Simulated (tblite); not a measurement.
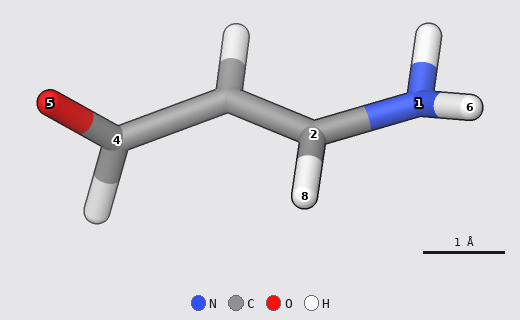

Figure 1. The input geometry (stick view, seen at a tilt; atoms are numbered from 1 in the order of the input).

# Saddle-point search, with input and output: C3H5NO

- system: C3H5NO
- method: GFN2-xTB saddle search (eigenvector following) and harmonic vibrations, gas phase (tblite 0.8.0)

### Input file
```
{"job": {"xc": "GFN2-xTB", "basis": "xTB", "kind": "saddle"}, "charge": 0, "multiplicity": 1}
N      1.880684    -0.177457    -0.175020
C      0.535276    -0.448690    -0.062802
C     -0.426838     0.467554     0.022716
C     -1.871932     0.155278     0.023685
O     -2.551264    -0.025174     0.995021
H      2.510197    -0.882508     0.172068
H      2.154229     0.765432     0.056850
H      0.286677    -1.499118    -0.126668
H     -0.191460     1.521529     0.087483
H     -2.325572     0.123153    -0.993334
```

The first line tells a small driver script what to run in tblite; the rest is the geometry in Å.

Machine: 1 CPU thread, shared host.

Run as:
```bash
OMP_NUM_THREADS=1 python <driver script> task.json out
```

### Log
```
step      E/eV     max force
  0    -432.44554   0.0328
  1    -432.44569   0.0033
lowest wavenumbers (cm-1): -291.9 166.7 223.8 374.5 429.1 586.5
```

### Trajectory as extended XYZ (Å, eV, eV/Å), 2 frames, from step=0 to step=1
```
10
Properties=species:S:1:pos:R:3:forces:R:3 step=0 energy=-432.44554
N     1.8807   -0.1775   -0.1750    0.0070   0.0030  -0.0050
C     0.5353   -0.4487   -0.0628   -0.0100   0.0080  -0.0140
C    -0.4268    0.4676    0.0227    0.0070  -0.0090  -0.0060
C    -1.8719    0.1553    0.0237    0.0120   0.0200  -0.0230
O    -2.5513   -0.0252    0.9950   -0.0100  -0.0040   0.0210
H     2.5102   -0.8825    0.1721   -0.0050  -0.0040  -0.0030
H     2.1542    0.7654    0.0569   -0.0010   0.0040   0.0120
H     0.2867   -1.4991   -0.1267    0.0040  -0.0080   0.0090
H    -0.1915    1.5215    0.0875   -0.0010  -0.0010   0.0050
H    -2.3256    0.1232   -0.9933   -0.0030  -0.0090   0.0020
10
Properties=species:S:1:pos:R:3:forces:R:3 step=1 energy=-432.44569
N     1.8812   -0.1753   -0.1735    0.0010   0.0020   0.0010
C     0.5355   -0.4482   -0.0650    0.0000   0.0000   0.0000
C    -0.4271    0.4677    0.0157    0.0000   0.0000   0.0000
C    -1.8722    0.1561    0.0229   -0.0010   0.0000   0.0010
O    -2.5451   -0.0275    0.9986    0.0010   0.0000  -0.0020
H     2.5091   -0.8850    0.1672   -0.0010   0.0010   0.0000
H     2.1542    0.7646    0.0713   -0.0010  -0.0030  -0.0010
H     0.2886   -1.4995   -0.1244    0.0000   0.0000   0.0000
H    -0.1918    1.5219    0.0780    0.0000   0.0000   0.0000
H    -2.3326    0.1250   -0.9909    0.0000   0.0000   0.0010
```

### Results in brief

- outcome: converged
- total energy: −432.4457 eV
- point group: C1
- wall time: 0.55 s
- peak memory: 0.19 GiB

Hardware: one thread of Intel Xeon Platinum 8581C. The machine was shared with other jobs.
